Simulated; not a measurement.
# Ge3SbSe: from a guess to a relaxed structure, part 3 of 3

Where does this trial cell of Ge3SbSe go when cell and atoms are let free?

DFT PBE, scalar-relativistic, plane waves, PAW.

### Step 4. Another rough relaxation

The end of the coarse run is made exact in the group found at a tolerance of 0.06 Å and reduced to its primitive cell.

Contents of input.yaml:

```yaml
crystal:
  lattice:
    - [5.0166670084, 0.0, 0.0]
    - [-2.5083335042, 4.3445610716, 0.0]
    - [0.0, 0.0, 5.6219403016]
  atoms:
    - { symbol: Ge, position: [0.0, 0.0, 0.0] }
    - { symbol: Ge, position: [0.3333333333, 0.6666666667, 0.5] }
    - { symbol: Ge, position: [0.3333333333, 0.6666666667, 0.0] }
    - { symbol: Sb, position: [0.0, 0.0, 0.5] }
    - { symbol: Se, position: [0.6666666667, 0.3333333333, 0.5] }
basis:
  ecutwfc: 420
kpoints:
  mp_grid: { grid: [6, 6, 4] }
hamiltonian:
  xc: pbe
scf:
  occupations: { method: gaussian, width: 0.1 }
  lower_state_search: "off"
output:
  forces: true
  stress: true
  eigenvalues: true
relax:
  adjacent_minimum: "off"
  f_tol: 0.04
  max_steps: 70
  cell: { stress_tol: 0.4 }
```

Run with:

```bash
dft run input.yaml --threads 1 --pin off --max-ram 2560MiB --backend cpu --events-out ev --progress --plain --runs-dir out
```

Standard output (excerpt; [...] marks lines left out):

```text
[...]
relax step   4: F+E_penalty+E_count = -24836.78542612 eV  Δ(F+E_penalty+E_count) = +1.961e-5 eV  max|allowed force component| = 1.434e-17 eV/Å  Δτ_max = 0.0000 Å  P = -0.038 GPa  Ω = 122.314 Å³  stress off target by 4.44e-2 GPa  SCF on the basis re-selected at this cell (its energy is not [...]
SCF converged after 5 iterations
Free energy (F): -24836.785426 eV
[...]
E sigma→0 (E₀):  -24836.774483 eV
[...]
    - [0.0, -1.037287528297087e-18, 5.518428819856409]
  atoms:
    - { symbol: Ge, position: [-8.881784196952786e-17, 1.5543122343879775e-17, 1.3274738140454073e-34] }
    - { symbol: Ge, position: [0.33333333333333326, 0.6666666666666666, 0.5] }
    - { symbol: Ge, position: [0.33333333333333326, 0.6666666666666666, -2.1666711874356403e-34] }
    - { symbol: Sb, position: [-8.881784196952786e-17, 1.5543122343879775e-17, 0.5] }
    - { symbol: Se, position: [0.6666666666666665, 0.33333333333333337, 0.5] }
```

It took 40 s on 1 thread of Arm Neoverse V2, shared host; peak memory 0.41 GiB.

### Step 5. Relaxation on the finer mesh

The end of the coarse run is made exact in the group found at a tolerance of 0.06 Å and reduced to its primitive cell.

Contents of input.yaml:

```yaml
crystal:
  lattice:
    - [5.0590112231, 0.0, 0.0]
    - [-2.5295056116, 4.3812322372, 0.0]
    - [0.0, 0.0, 5.5184288199]
  atoms:
    - { symbol: Ge, position: [0.0, 0.0, 0.0] }
    - { symbol: Ge, position: [0.3333333333, 0.6666666667, 0.5] }
    - { symbol: Ge, position: [0.3333333333, 0.6666666667, 0.0] }
    - { symbol: Sb, position: [0.0, 0.0, 0.5] }
    - { symbol: Se, position: [0.6666666667, 0.3333333333, 0.5] }
basis:
  ecutwfc: 420
kpoints:
  mp_grid: { grid: [12, 12, 8] }
hamiltonian:
  xc: pbe
scf:
  occupations: { method: gaussian, width: 0.1 }
output:
  forces: true
  stress: true
  eigenvalues: true
  write_density: true
  write_potential: true
  elf: true
  volumetric_format: npy
relax:
  adjacent_minimum: "off"
  f_tol: 0.01
  max_steps: 80
  cell: { stress_tol: 0.05 }
```

Run with:

```bash
dft run input.yaml --threads 1 --pin off --max-ram 2560MiB --backend cpu --events-out ev --progress --plain --runs-dir out
```

Standard output:

```text
Warning: RAYON_NUM_THREADS=1 ignored (pool sized by the plan → 1); use --threads N
Engine: dft, aarch64-unknown-linux-gnu
Pseudopotentials: kind: paw
Pseudopotential: Ge, paw, valence charge 14, recommended cutoff 420 eV (normal), Ge.paw
Pseudopotential: Sb, paw, valence charge 15, recommended cutoff 420 eV (normal), Sb.paw
Pseudopotential: Se, paw, valence charge 16, recommended cutoff 420 eV (normal), Se.paw
Functional definition: PBE
  parameter kappa = 0.804
  parameter beta = 0.06672455060314922
  exchange = pbe_x(kappa = kappa, mu = beta*pi^2/3)
  correlation = pbe_c(beta = beta)
Crystal: 5 atoms, lattice volume = 122.314 Å³
Basis set: ecut = 420 eV, 2413 PW (Γ), exchange–correlation on 72×72×80 points (8 copies of the dense FFT grid, shifted against one another)
Bands: 44, of which v1, the nominal top of the filled ones, is band 37 counted from 1 (36 counted from 0)
Symmetry: 12 space group operations
Space group: P-6m2 (ITA 187), of the structure as read, at distance tolerance 5.0e-5 Å
k-points: 95 of 1152 (time reversal used)
Non-local potential: Ge, projectors of the file, l = 0: 2, l = 1: 2, l = 2: 3, l = 3: 1
Non-local potential: Sb, projectors of the file, l = 0: 2, l = 1: 2, l = 2: 2, l = 3: 2
Non-local potential: Se, projectors of the file, l = 0: 2, l = 1: 2, l = 2: 3, l = 3: 1
PAW form: soft (Blöchl's): semilocal exchange-correlation on the pseudo side does not see the compensation charge
PAW one-centre angular grid: Ge, 590 points (default); XC on 64 Gauss nodes
PAW one-centre angular grid: Sb, 590 points (default); XC on 64 Gauss nodes
PAW one-centre angular grid: Se, 590 points (default); XC on 64 Gauss nodes
Initial density: superposition of atomic densities (neutral atoms: chi_scale 0, normalization atom), corrected by the library's trained network
Initial wavefunctions: pseudopotential atomic-orbital guess
Functional: x = pbe(κ = 0.804, μ = 0.2195149727645171), c = pbe(β = 0.06672455060314922)
SCF iter   1: F=—  HF=-24836.859804 eV  |F-HF|=—  |Δ(HF+E_count)|=         —  Δρ=2.69e-3  dr2=1.18e-2  ethr=1.77e-3  ⟨swp⟩=6.5  Hψ=15788  notcnv=0
preconditioner: auto → LDOS  [metal: Δε(μ)=0.015 eV  Ē_g=19.267 eV  σ=0.100 eV  W_gap=0.08  n_scr=28 (ndim 8)  ℏωp=24.4 eV  f_vac=0.049  D(μ)=2.72/eV (n_scr^D=20)  β→1.0]
SCF iter   2: F=—  HF=-24836.857222 eV  |F-HF|=—  |Δ(HF+E_count)|=   2.58e-3  Δρ=8.44e-4  dr2=6.75e-4  ethr=1.61e-5  ⟨swp⟩=2.0  Hψ=7919  notcnv=0  defer=2
SCF iter   3: F=—  HF=-24836.857127 eV  |F-HF|=—  |Δ(HF+E_count)|=   9.53e-5  Δρ=4.11e-4  dr2=1.34e-4  ethr=9.25e-7  ⟨swp⟩=2.0  Hψ=7035  notcnv=0  defer=2
SCF iter   4: F=—  HF=-24836.856977 eV  |F-HF|=—  |Δ(HF+E_count)|=   1.50e-4  Δρ=1.49e-4  dr2=1.89e-5  ethr=1.84e-7  ⟨swp⟩=2.0  Hψ=6981  notcnv=0  defer=2
SCF iter   5: F=—  HF=-24836.856977 eV  |F-HF|=—  |Δ(HF+E_count)|=   3.08e-7  Δρ=4.33e-5  dr2=1.62e-6  ethr=2.58e-8  ⟨swp⟩=2.0  Hψ=6999  notcnv=0  defer=2
SCF iter   6: F=-24836.856976 eV  HF=-24836.856976 eV  |F-HF|=7.05e-8  |Δ(HF+E_count)|=   9.11e-7  Δρ=9.68e-6  dr2=6.53e-8  ethr=1.37e-10  ⟨swp⟩=11.1  Hψ=31074  notcnv=0
SCF 1 converged in 6 iterations: F = -24836.856976 eV  dr2 = 6.53e-8
relax step   1: F+E_penalty+E_count = -24836.85697597 eV  Δ(F+E_penalty+E_count) = +0.000e0 eV  max|allowed force component| = 7.216e-17 eV/Å  Δτ_max = 0.0000 Å  P = +0.028 GPa  Ω = 122.314 Å³  (6 SCF iters, dr2 threshold 1.00e-7 eV, accepted)
Crystal: 5 atoms, lattice volume = 122.225 Å³
Basis set: ecut = 420 eV, 2449 PW (Γ), exchange–correlation on 72×72×80 points (8 copies of the dense FFT grid, shifted against one another)
Initial density: handed on by an earlier stage of this run
Initial wavefunctions: those handed on with the density
iter 1 solved again at ethr=1.55e-6 eV; its pass at ethr=3.10e-3 eV (dr2=1.13e-3 eV) is discarded
SCF iter   1: F=—  HF=-24836.863335 eV  |F-HF|=—  |Δ(HF+E_count)|=         —  Δρ=8.10e-4  dr2=9.73e-4  ethr=1.55e-6  ⟨swp⟩=2.6  Hψ=21943  notcnv=0
preconditioner: auto → LDOS  [metal: Δε(μ)=0.006 eV  Ē_g=19.285 eV  σ=0.100 eV  W_gap=0.03  n_scr=28 (ndim 8)  ℏωp=24.5 eV  f_vac=0.050  D(μ)=2.77/eV (n_scr^D=20)  β→1.0]
SCF iter   2: F=—  HF=-24836.863023 eV  |F-HF|=—  |Δ(HF+E_count)|=   3.12e-4  Δρ=2.09e-4  dr2=3.10e-5  ethr=1.33e-6  ⟨swp⟩=2.0  Hψ=5213  notcnv=0
SCF iter   3: F=—  HF=-24836.863066 eV  |F-HF|=—  |Δ(HF+E_count)|=   4.29e-5  Δρ=4.74e-5  dr2=2.59e-6  ethr=4.24e-8  ⟨swp⟩=2.0  Hψ=7667  notcnv=0
SCF iter   4: F=—  HF=-24836.863065 eV  |F-HF|=—  |Δ(HF+E_count)|=   7.43e-7  Δρ=2.07e-5  dr2=3.41e-7  ethr=6.85e-10  ⟨swp⟩=11.5  Hψ=38982  notcnv=0
SCF iter   5: F=-24836.863065 eV  HF=-24836.863065 eV  |F-HF|=7.52e-8  |Δ(HF+E_count)|=   2.74e-7  Δρ=5.82e-6  dr2=4.50e-8  ethr=4.67e-10  ⟨swp⟩=8.7  Hψ=27106  notcnv=0
SCF 2 converged in 5 iterations: F = -24836.863065 eV  dr2 = 4.50e-8
  Residual-converged pass: ⟨swp⟩=1.0  Hψ=4562  notcnv=0  max |occ|·‖R‖ = 7.1e-9 eV (tolerance 1.0e-8 eV)  dr2=4.50e-8  dr2_onsite=7.21e-8  max |Δocc| = 2.5e-11
relax step   2: F+E_penalty+E_count = -24836.86306506 eV  Δ(F+E_penalty+E_count) = -6.089e-3 eV  max|allowed force component| = 6.384e-17 eV/Å  Δτ_max = 0.0000 Å  P = +0.098 GPa  Ω = 122.225 Å³  energy of the carried Pulay correction = +2.834e-5 eV  (5 SCF iters, dr2 threshold 5.00e-7 eV, accepted)
Crystal: 5 atoms, lattice volume = 122.471 Å³
iter 1 solved again at ethr=7.99e-8 eV; its pass at ethr=3.10e-3 eV (dr2=5.83e-5 eV) is discarded
SCF iter   1: F=—  HF=-24836.863494 eV  |F-HF|=—  |Δ(HF+E_count)|=         —  Δρ=1.73e-4  dr2=6.77e-5  ethr=7.99e-8  ⟨swp⟩=3.0  Hψ=21419  notcnv=0
preconditioner: auto → LDOS  [metal: Δε(μ)=0.006 eV  Ē_g=19.274 eV  σ=0.100 eV  W_gap=0.04  n_scr=28 (ndim 8)  ℏωp=24.4 eV  f_vac=0.050  D(μ)=2.74/eV (n_scr^D=20)  β→1.0]
SCF iter   2: F=—  HF=-24836.863494 eV  |F-HF|=—  |Δ(HF+E_count)|=   1.70e-7  Δρ=4.48e-5  dr2=2.71e-6  ethr=7.99e-8  ⟨swp⟩=2.0  Hψ=5176  notcnv=0
SCF iter   3: F=—  HF=-24836.863495 eV  |F-HF|=—  |Δ(HF+E_count)|=   6.11e-7  Δρ=1.70e-5  dr2=3.43e-7  ethr=2.26e-10  ⟨swp⟩=11.3  Hψ=37219  notcnv=0
SCF iter   4: F=-24836.863494 eV  HF=-24836.863494 eV  |F-HF|=1.08e-7  |Δ(HF+E_count)|=   3.01e-7  Δρ=7.19e-6  dr2=4.59e-8  ethr=2.26e-10  ⟨swp⟩=9.9  Hψ=34484  notcnv=0
SCF 3 converged in 4 iterations: F = -24836.863494 eV  dr2 = 4.59e-8
  Residual-converged pass: ⟨swp⟩=1.0  Hψ=4562  notcnv=0  max |occ|·‖R‖ = 7.1e-9 eV (tolerance 1.0e-8 eV)  dr2=4.59e-8  dr2_onsite=9.47e-8  max |Δocc| = 2.5e-11
relax step   3: F+E_penalty+E_count = -24836.86349424 eV  Δ(F+E_penalty+E_count) = -4.292e-4 eV  max|allowed force component| = 4.009e-17 eV/Å  Δτ_max = 0.0000 Å  P = -0.020 GPa  Ω = 122.471 Å³  energy of the carried Pulay correction = -1.366e-5 eV  (4 SCF iters, dr2 threshold 1.65e-7 eV, accepted)
Initial wavefunctions: pseudopotential atomic-orbital guess (no wavefunctions were taken with the density)
iter 1 solved again at ethr=2.23e-7 eV; its pass at ethr=3.10e-3 eV (dr2=1.63e-4 eV) is discarded
SCF iter   1: F=—  HF=-24836.860936 eV  |F-HF|=—  |Δ(HF+E_count)|=         —  Δρ=3.45e-4  dr2=3.73e-6  ethr=2.23e-7  ⟨swp⟩=2.8  Hψ=24375  notcnv=0
preconditioner: auto → LDOS  [metal: Δε(μ)=0.006 eV  Ē_g=19.276 eV  σ=0.100 eV  W_gap=0.03  n_scr=28 (ndim 8)  ℏωp=24.4 eV  f_vac=0.050  D(μ)=2.74/eV (n_scr^D=20)  β→1.0]
SCF iter   2: F=—  HF=-24836.863506 eV  |F-HF|=—  |Δ(HF+E_count)|=   2.57e-3  Δρ=1.35e-5  dr2=5.75e-7  ethr=5.11e-9  ⟨swp⟩=3.0  Hψ=7009  notcnv=0
SCF iter   3: F=—  HF=-24836.863506 eV  |F-HF|=—  |Δ(HF+E_count)|=   2.35e-8  Δρ=7.52e-6  dr2=7.16e-8  ethr=7.88e-10  ⟨swp⟩=2.0  Hψ=7527  notcnv=0
SCF iter   4: F=—  HF=-24836.863506 eV  |F-HF|=—  |Δ(HF+E_count)|=   2.84e-7  Δρ=4.31e-6  dr2=2.49e-8  ethr=9.81e-11  ⟨swp⟩=2.0  Hψ=7671  notcnv=0
SCF iter   5: F=—  HF=-24836.863506 eV  |F-HF|=—  |Δ(HF+E_count)|=   1.14e-8  Δρ=4.90e-7  dr2=2.79e-10  ethr=3.41e-11  ⟨swp⟩=2.0  Hψ=6722  notcnv=0
SCF iter   6: F=—  HF=-24836.863506 eV  |F-HF|=—  |Δ(HF+E_count)|=  3.06e-10  Δρ=1.99e-7  dr2=6.97e-11  ethr=1.00e-12  ⟨swp⟩=7.0  Hψ=20320  notcnv=0
SCF iter   7: F=-24836.863506 eV  HF=-24836.863506 eV  |F-HF|=7.28e-12  |Δ(HF+E_count)|=  5.82e-11  Δρ=5.55e-8  dr2=4.74e-12  ethr=1.00e-12  ⟨swp⟩=5.9  Hψ=17907  notcnv=0
SCF 4 converged in 7 iterations: F = -24836.863506 eV  dr2 = 4.74e-12
relax step   4: F+E_penalty+E_count = -24836.86350595 eV  Δ(F+E_penalty+E_count) = -1.171e-5 eV  max|allowed force component| = 2.513e-17 eV/Å  Δτ_max = 0.0000 Å  P = -0.020 GPa  Ω = 122.471 Å³  stress off target by 2.23e-2 GPa  SCF on the basis re-selected at this cell (its energy is not comparable with the rows above)  (7 SCF iters)
basis re-selected at this cell: Δ(F+E_penalty+E_count) = -1.171e-5 eV, ΔP = +0.000 GPa vs the last step (what re-selecting the basis moved, of the pressure what is left beyond the Pulay correction that the steps carried, after the strain that the cell walked since its last selection, with what the two solves' SCF thresholds leave and, on support functions, any second-order correction that the steps lacked; it is no measure of the basis error at this ecutwfc). This SCF's stress stands 2.23e-2 GPa from its target on what of the cell is left free (relax.cell.stress_tol is 5.00e-2 GPa) and its largest allowed force component is 2.51e-17 eV/Å (relax.f_tol is 1.00e-2 eV/Å): within both
SCF converged after 7 iterations
Free energy (F): -24836.863506 eV
Harris-Foulkes:  -24836.863506 eV  (|F-HF|=7.28e-12)
Internal energy: -24836.849811 eV  (E = F + TS)
E sigma→0 (E₀):  -24836.856658 eV
Entropy (-TS):   -0.013695 eV (-2.739 meV/atom)
Fermi energy:    8.630993 eV
--- Per-component energies (eV) ---
  E_band       = -999.372607
  E_kinetic    = 653.442105
  E_local      = -11316.199782  (includes V_loc(G=0)·N_el)
  E_nonlocal   = 1013.859081
  E_hartree    = 5116.571046
  E_xc         = -467.375253
  E_vxc        = -385.265616  (∫ρ·V_xc dr)
  E_paw        = -12537.601137  (= ΣΔE_a)
  E_vpaw       = -1198.350729  (= ΣTr[D̂ρ^β])
  E_aug_tail   = 0.000276  (compensation charges beyond the density's cutoff)
  E_ewald      = -7299.546147
  E_smearing   = -0.013695  (= −TS)
  E_closure    = -0.000000  (closes the sum)
  Σ components = -24836.863506   (vs F -24836.863506, Δ=0.00e0)
--- Forces (eV/Å), atoms counted from 1 ---
  atom   1  Ge    -0.00000000    -0.00000000    -0.00000000
  atom   2  Ge     0.00000000    -0.00000000     0.00000000
  atom   3  Ge     0.00000000    -0.00000000     0.00000000
  atom   4  Sb     0.00000000     0.00000000    -0.00000000
  atom   5  Se     0.00000000    -0.00000000     0.00000000
  max |Σ_I F_I| component: 2.47e-17 eV/Å
--- Stress (GPa, compression-positive) ---
       -0.018746      -0.000000      -0.000000
       -0.000000      -0.018746      -0.000000
       -0.000000      -0.000000      -0.022300
  P = ⅓ Tr σ = -0.0199 GPa (-0.199 kbar)
--- Band table (eV; the first three rows and the last of 95) ---
  k-point 0: bands = ["-39.2298", "-39.2298", "-39.0669", "-39.0669", "-39.0145", "-20.7075", "-20.7075", "-20.6465", "-20.6396", "-20.6396", "-16.0872", "-16.0872", "-16.0511", "-16.0295", "-16.0295", "-15.8443", "-15.8252", "-15.8252", "-15.8237", "-15.8237", "-15.7902", "-15.7902", "-15.7891", "-15.7891", "-15.7731", "-5.3916", "-1.4813", "1.1342", "1.7116", "3.3707", "4.5329", "4.5329", "5.3523", "5.3523", "5.6332", "7.4775", "8.1366", "8.5603", "8.5603", "11.3915", "11.3915", "14.1581", "14.1581", "14.6200"]
  k-point 1: bands = ["-39.2298", "-39.2298", "-39.0669", "-39.0669", "-39.0145", "-20.7075", "-20.7075", "-20.6460", "-20.6395", "-20.6395", "-16.0872", "-16.0872", "-16.0475", "-16.0290", "-16.0290", "-15.8452", "-15.8252", "-15.8252", "-15.8239", "-15.8239", "-15.7906", "-15.7906", "-15.7891", "-15.7891", "-15.7764", "-5.3765", "-1.4627", "0.8188", "1.7234", "3.8953", "4.5455", "4.5455", "5.1156", "5.4019", "5.4019", "7.9588", "8.3233", "8.3892", "8.3892", "11.2673", "11.2673", "14.4245", "14.4827", "14.4827"]
  k-point 2: bands = ["-39.2298", "-39.2298", "-39.0669", "-39.0669", "-39.0145", "-20.7075", "-20.7075", "-20.6449", "-20.6394", "-20.6394", "-16.0872", "-16.0872", "-16.0383", "-16.0278", "-16.0278", "-15.8476", "-15.8252", "-15.8252", "-15.8245", "-15.8245", "-15.7916", "-15.7916", "-15.7891", "-15.7891", "-15.7846", "-5.3389", "-1.4057", "0.2291", "1.9001", "4.2369", "4.5759", "4.5759", "5.0005", "5.5400", "5.5400", "7.9922", "7.9922", "8.0515", "9.5497", "11.0054", "11.0054", "12.6234", "15.3030", "15.3030"]
  k-point 94: bands = ["-39.2298", "-39.2298", "-39.0669", "-39.0669", "-39.0145", "-20.7080", "-20.7069", "-20.6420", "-20.6395", "-20.6394", "-16.0867", "-16.0854", "-16.0262", "-16.0260", "-16.0228", "-15.8526", "-15.8518", "-15.8333", "-15.8280", "-15.8189", "-15.7997", "-15.7926", "-15.7905", "-15.7845", "-15.7607", "-4.3709", "-1.7024", "-0.7258", "0.1876", "0.5083", "5.1492", "6.1515", "6.3600", "6.3700", "8.0650", "9.5374", "10.0887", "10.5524", "10.5830", "10.5870", "10.6523", "12.1425", "12.1961", "14.1846"]
--- Relaxed structure (3 steps of the walk, 3 accepted, 1 SCFs on fresh bases) ---
  F+E_penalty+E_count = -24836.86350595 eV   max|allowed force component| = 2.513e-17 eV/Å   (the final SCF, on the basis selected at the relaxed cell)
  cell:  # Å, volume = 122.4709 Å³
    - [5.038241414586508, 2.874909444440068e-11, -5.098577727563111e-19]
    - [-2.5191207073181516, 4.363245055416388, 2.549288863806755e-19]
    - [-5.561588427383749e-19, 5.709510493948654e-34, 5.571141371863201]
  atoms:
    - { symbol: Ge, position: [-8.881784196952786e-17, 1.554312234387977e-17, 8.724992236205629e-35] }
    - { symbol: Ge, position: [0.3333333333333333, 0.6666666666666665, 0.49999999999999994] }
    - { symbol: Ge, position: [0.3333333333333333, 0.6666666666666665, -2.5188167247378295e-35] }
    - { symbol: Sb, position: [-8.881784196952785e-17, 1.554312234387977e-17, 0.49999999999999994] }
    - { symbol: Se, position: [0.6666666666666666, 0.3333333333333333, 0.49999999999999994] }
```

Wall time 3.8 min (1 thread of Arm Neoverse V2, shared host); peak memory 0.64 GiB.

Step by step:

| step | energy from step 1 (eV/cell) | largest force component (eV/Å) | pressure (GPa) | volume (Å³) |
| --- | --- | --- | --- | --- |
| 1 | 0.0000 | 0.0000 | 0.03 | 122.31 |
| 2 | -0.0061 | 0.0000 | 0.10 | 122.22 |
| 3 | -0.0065 | 0.0000 | -0.02 | 122.47 |
| 4 | -0.0065 | 0.0000 | -0.02 | 122.47 |

Step 1 is the start. Step 4 repeats the geometry before it on a plane-wave basis chosen anew for that cell, so its energy need not be comparable with the rows above.

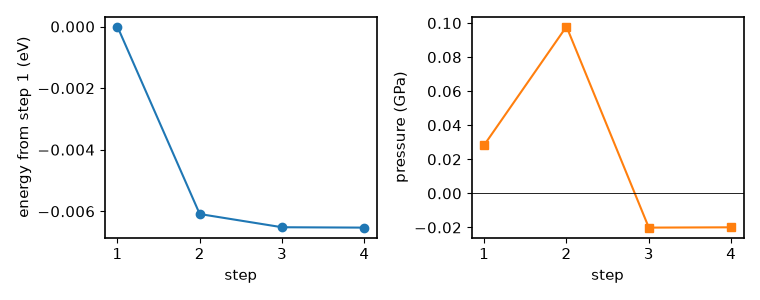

Energy and pressure along the relaxation.

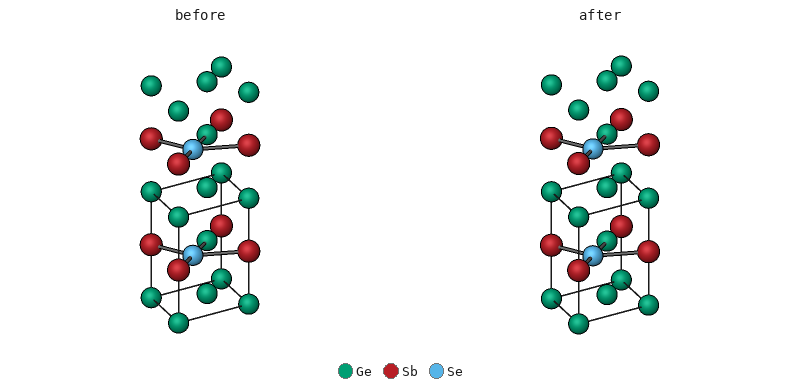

The structure before (left) and after (right) the relaxation, drawn at the same scale. The change is too small to see at this scale.

|  | before | after | change |
| --- | --- | --- | --- |
| a (Å) | 5.059 | 5.038 | -0.4 % |
| b (Å) | 5.059 | 5.038 | -0.4 % |
| c (Å) | 5.518 | 5.571 | +1.0 % |
| volume (Å³/atom) | 24.46 | 24.49 | +0.1 % |
| shortest distance (Å) | 2.759 | 2.786 | +1.0 % |
| space group (0.01 Å) | P-6m2 | P-6m2 | same |

Forces and stress were held to the start's 12 operations: a distortion of lower symmetry was not tested.

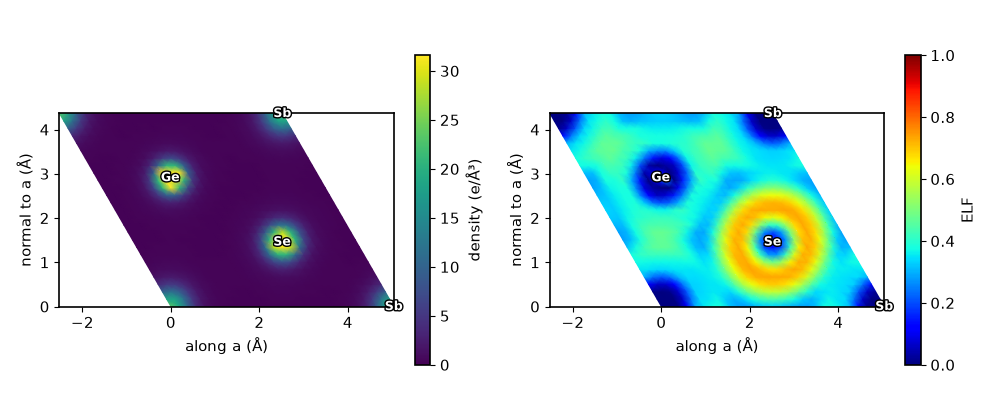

Density (left) and ELF (right) in a lattice plane of the grid's cell (edges 5.04 and 5.04 Å, at 0.500 of the third edge), which holds Ge and Sb and Se. Only atoms in the plane are labelled; the density scale stops at 31.61 e/Å³. Both are smooth fields of the valence electrons: close to the nuclei they are not physical.

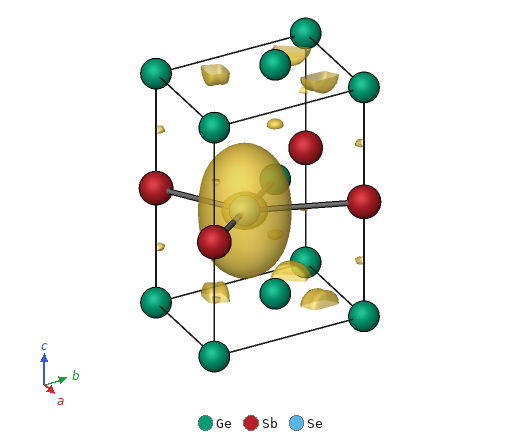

Surface of ELF = 0.61, drawn in one cell.

Outside the cores ELF peaks at 0.87 beside Se, off the lines to its neighbours, 1.0 Å from Se; 0.67 on the Ge–Ge line, 1.3 Å from Ge; 0.63 on the Ge–Sb line, 1.4 Å from Ge.

### Step 6. What came out

The summary covers parts 1 to 3. Changes of volume or cell count from the first structure of part 1.

```
                              quantity                                                                       value
symmetry at the end (tolerance 0.05 Å)                                                 space group P-6m2 (No. 187)
                     conventional cell  a = 5.038 Å, b = 5.038 Å, c = 5.571 Å, α = 90.00°, β = 90.00°, γ = 120.00°
                                volume                                                               24.49 Å³/atom
              energy over the elements                                                               +0.33 eV/atom
                       gap on the mesh                                                                none (metal)
```

The space group P-6m2 (No. 187) is kept, and the volume per atom shrinks by 1.0 % from the first guess. With a positive formation energy it can't be a ground state. No finished test with a distortion of lower symmetry is shown, so the end may be a saddle point. The runs treat Sb without spin-orbit coupling. The final runs have no spin polarisation, so no magnetic state was tried and one may lie lower.
